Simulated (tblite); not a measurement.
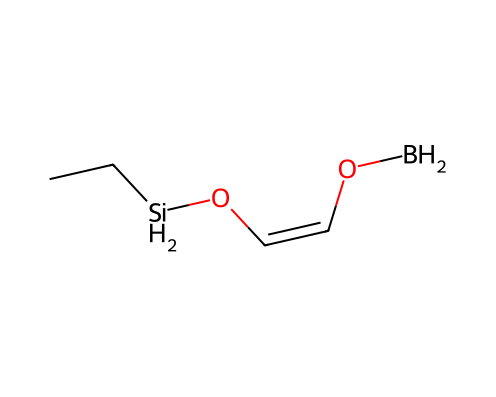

The picture comes from a calculation with tblite.

Skeletal drawing of a molecule.

### Write the SMILES.

BO/C=C\O[SiH2]CC

### What is the molecular formula?

C4H11BO2Si.

### An optimisation with GFN2-xTB gave a structure of which point group?

C1. Other conformers may differ.

Cost: the GFN2-xTB harmonic vibrations run behind this (19 atoms in its input) needed 1.2 s of wall time on one thread of Arm Neoverse N1, with a peak memory of 0.18 GiB. The host was shared, so the time is rough.
